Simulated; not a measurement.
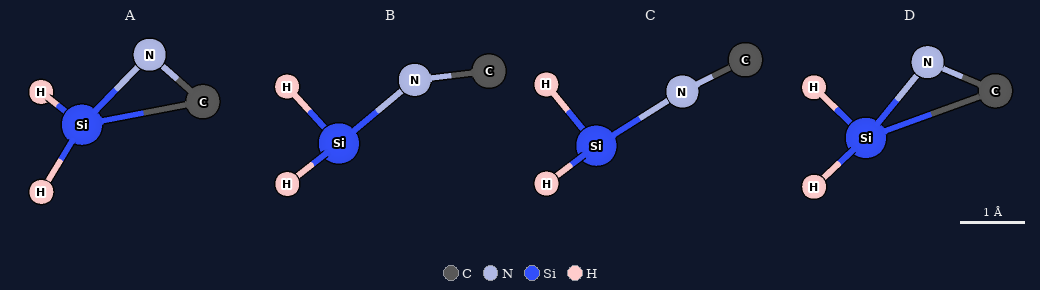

4 geometries from one relaxation of CH2NSi (multiplicity 2), in shuffled order. A ball-and-stick model, seen from a free direction.

The calculation used UKS PBE0-D4/def2-TZVP. Set-up: force threshold 0.005 eV/Å; at most 200 steps.

**Put them in the order of the run, from the start to the converged end.**

A, D, B, C. They are steps 0, 10, 13, 18, at +18.3 kcal/mol, +14.5 kcal/mol, +3.36 kcal/mol relative to the last. The atom that moves furthest after the best rigid fit is the C atom (0.91 Å). Largest moves by element: C 0.91 Å, N 0.76 Å, Si 0.43 Å, H 0.28 Å. Near-neighbour distances that change, for instance: C–Si 1.949 → 2.902 Å, C–N 1.256 → 1.175 Å, H–Si 1.444 → 1.482 Å, N–Si 1.759 → 1.731 Å. Among the angles between lasting bonds that change: C–N–Si 78.6° → 173.9°, N–Si–H 117.1° → 108.1°, H–Si–H 119.8° → 113.2°. After 18 geometry steps the energy has fallen by 18.3 kcal/mol. Largest force component: 2.3 eV/Å at the start, 0.002 eV/Å at the end.

Cost: the PBE0-D4/def2-TZVP relaxation behind this (5 atoms in its input) took 44 s on 2 threads of Arm Neoverse V1. Command: `dft run in.yaml --threads 2 --pin off --events-out ev --progress --plain --max-ram 4352MiB`. The host was shared, so the time is rough. The program was a development build.
